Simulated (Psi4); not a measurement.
Single-point calculation of PO₃ (charge −1)

The run: single-point calculation of PO₃ (metaphosphate (po31-) (8ci,9ci)), charge −1, SMILES O=P(=O)[O-]. Method and program: AQCC/6-31G**, RHF (Psi4 1.11).

The run did not end well. The geometry comes from this level: GFN2-xTB.

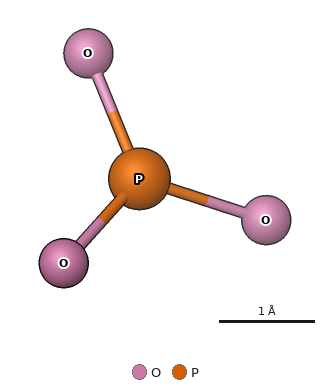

**Figure 1.** The structure (ball-and-stick view, seen at a tilt).

**Input file (o3p.in)**
```
memory 1.6 GB

molecule {
  -1 1
  O      1.09596556    -0.79262673    -2.45173067
  P      0.00062361     0.00086927    -0.00024566
  O     -1.99747831     1.96111998     0.07184739
  O      0.90090803    -1.16934363     2.38012895
  units au
}

set {
  basis 6-31G**
  num_frozen_docc 21
}

energy('aqcc')
```

Hardware: 1 thread of Intel Xeon (Sapphire Rapids), 192 GiB of memory available, shared host.

Run as:
```bash
psi4 o3p.in o3p.out -n 1
```

**The program's output**
```
Psi4 1.11 release

   => Loading Basis Set <=

    Name: 6-31G**
    Role: ORBITAL
    Keyword: BASIS

         ---------------------------------------------------------
                                   SCF
                              RHF Reference
                        1 Threads,   1525 MiB Core
         ---------------------------------------------------------

  ==> Geometry <==

    Molecular point group: c1
    Full point group: C1

    Geometry (in Bohr), charge = -1, multiplicity = 1:

       Center              X                  Y                   Z               Mass
    ------------   -----------------  -----------------  -----------------  -----------------
         O            1.095843431258    -0.792795461747    -2.451684069021    15.994914619570
         P            0.000501481258     0.000700538253    -0.000199059021    30.973761998420
         O           -1.997600438742     1.960951248253     0.071893990979    15.994914619570
         O            0.900785901258    -1.169512361747     2.380175550979    15.994914619570

  Running in c1 symmetry.

  Rotational constants: A =      0.32003  B =      0.31990  C =      0.15998 [cm^-1]
  Rotational constants: A =   9594.22664  B =   9590.45819  C =   4796.17192 [MHz]
  Nuclear repulsion =  168.141609835801773

  Charge       = -1
  Multiplicity = 1
  Electrons    = 40
  Nalpha       = 20
  Nbeta        = 20

  ==> Algorithm <==

  SCF Algorithm Type is PK.
  DIIS enabled.
  MOM disabled.
  Fractional occupation disabled.
  Guess Type is SAD.
  Energy threshold   = 1.00e-08
  Density threshold  = 1.00e-08
  Integral threshold = 1.00e-12

  ==> Primary Basis <==

  Basis Set: 6-31G**
    Blend: 6-31G**
    Number of shells: 26
    Number of basis functions: 64
    Number of Cartesian functions: 64
    Spherical Harmonics?: false
    Max angular momentum: 2

  ==> Integral Setup <==

  Using in-core PK algorithm.
   Calculation information:
      Number of atoms:                   4
      Number of AO shells:              26
      Number of primitives:             72
      Number of atomic orbitals:        64
      Number of basis functions:        64

      Integral cutoff                 1.00e-12
      Number of threads:                 1

  Performing in-core PK
  Using 4328480 doubles for integral storage.
  We computed 58880 shell quartets total.
  Whereas there are 61776 unique shell quartets.

  ==> DiskJK: Disk-Based J/K Matrices <==

    J tasked:                  Yes
    K tasked:                  Yes
    wK tasked:                  No
    Memory [MiB]:             1144
    Schwarz Cutoff:          1E-12

  Minimum eigenvalue in the overlap matrix is 1.1662667252E-02.
  Reciprocal condition number of the overlap matrix is 2.0288290821E-03.
    Using symmetric orthogonalization.

  ==> Pre-Iterations <==

  SCF Guess: Superposition of Atomic Densities via on-the-fly atomic UHF (no occupation information).

   -------------------------
    Irrep   Nso     Nmo
   -------------------------
     A         64      64
   -------------------------
    Total      64      64
   -------------------------

  ==> Iterations <==

                        Total Energy        Delta E     RMS |[F,P]|

   @RHF iter SAD:  -564.43186023563953   -5.64432e+02   0.00000e+00
   @RHF iter   1:  -565.20103925591366   -7.69179e-01   1.15888e-02 DIIS/ADIIS
   @RHF iter   2:  -565.31456752765587   -1.13528e-01   8.02927e-03 DIIS/ADIIS
   @RHF iter   3:  -565.40672727604806   -9.21597e-02   3.81071e-04 DIIS/ADIIS
   @RHF iter   4:  -565.40708498741253   -3.57711e-04   6.67239e-05 DIIS
   @RHF iter   5:  -565.40709877596612   -1.37886e-05   1.89429e-05 DIIS
   @RHF iter   6:  -565.40710043973399   -1.66377e-06   4.69804e-06 DIIS
   @RHF iter   7:  -565.40710055739567   -1.17662e-07   1.20786e-06 DIIS
   @RHF iter   8:  -565.40710056098135   -3.58568e-09   5.20275e-07 DIIS
   @RHF iter   9:  -565.40710056162095   -6.39602e-10   5.66069e-08 DIIS
   @RHF iter  10:  -565.40710056163539   -1.44382e-11   1.11578e-08 DIIS
   @RHF iter  11:  -565.40710056163596   -5.68434e-13   2.39073e-09 DIIS
  Energy and wave function converged.

  ==> Post-Iterations <==

    Orbital Energies [Eh]
    ---------------------

    Doubly Occupied:

       1A    -79.850624     2A    -20.329360     3A    -20.329339
       4A    -20.329266     5A     -7.383070     6A     -5.282815
       7A     -5.278762     8A     -5.278751     9A     -1.162255
      10A     -1.074475    11A     -1.074253    12A     -0.495236
      13A     -0.392244    14A     -0.392235    15A     -0.377057
      16A     -0.292716    17A     -0.292703    18A     -0.258040
      19A     -0.257895    20A     -0.221645

    Virtual:

      21A      0.345958    22A      0.372610    23A      0.531104
      24A      0.531117    25A      0.621173    26A      0.707541
      27A      0.864112    28A      0.864274    29A      1.139782
      30A      1.139965    31A      1.209448    32A      1.264486
      33A      1.264617    34A      1.449112    35A      1.449250
      36A      1.478345    37A      1.478417    38A      1.505101
      39A      1.549701    40A      1.593751    41A      1.706028
      42A      1.746721    43A      1.747057    44A      1.847983
      45A      1.848065    46A      2.288073    47A      2.299016
      48A      2.299149    49A      2.313238    50A      2.327285
      51A      2.327391    52A      2.370558    53A      2.519300
      54A      2.655427    55A      2.655648    56A      2.885003
      57A      2.885323    58A      3.232384    59A      3.405713
      60A      3.405977    61A      3.981172    62A      4.255373
      63A      4.407366    64A      4.407484

    Final Occupation by Irrep:
              A
    DOCC [    20 ]
    NA   [    20 ]
    NB   [    20 ]

  @RHF Final Energy:  -565.40710056163596

   => Energetics <=

    Nuclear Repulsion Energy =            168.1416098358017734
    One-Electron Energy =               -1126.3919405176629880
    Two-Electron Energy =                 392.8432301202252575
    Total Energy =                       -565.4071005616359571

Computation Completed

Properties will be evaluated at   0.000000,   0.000000,   0.000000 [a0]

Properties computed using the SCF density matrix

 Multipole Moments:

 ------------------------------------------------------------------------------------
     Multipole            Electronic (a.u.)      Nuclear  (a.u.)        Total (a.u.)
 ------------------------------------------------------------------------------------

 L = 1.  Multiply by 2.5417464519 to convert [e a0] to [Debye]
 Dipole X            :          0.0012903           -0.0002466            0.0010437
 Dipole Y            :          0.0023711           -0.0003445            0.0020266
 Dipole Z            :         -0.0013395            0.0000979           -0.0012416
 Magnitude           :                                                    0.0025958

 ------------------------------------------------------------------------------------

	total time  =          1 seconds =       0.02 minutes
 MINTS: Wrapper to libmints.

   Calculation information:
      Number of threads:                 1
      Number of atoms:                   4
      Number of AO shells:              26
      Number of SO shells:              26
      Number of primitives:             72
      Number of atomic orbitals:        64
      Number of basis functions:        64

      Number of irreps:                  1
      Integral cutoff                 1.00e-12
      Number of functions per irrep: [  64 ]

 OEINTS: Overlap, kinetic, potential, dipole, and quadrupole integrals
         stored in file 35.

      Computing two-electron integrals...done
      Computed 2096009 non-zero two-electron integrals.
        Stored in file 33.

        ==> Transform all two-electron integrals <==
```

**What the run reported**

- outcome: ended with an error
- wall time: 3.3 s
- peak memory: 0.21 GiB

**What went wrong**

Some settings of this run were drawn to be unusual or wrong (num_frozen_docc set to 21). The run ended with an error.
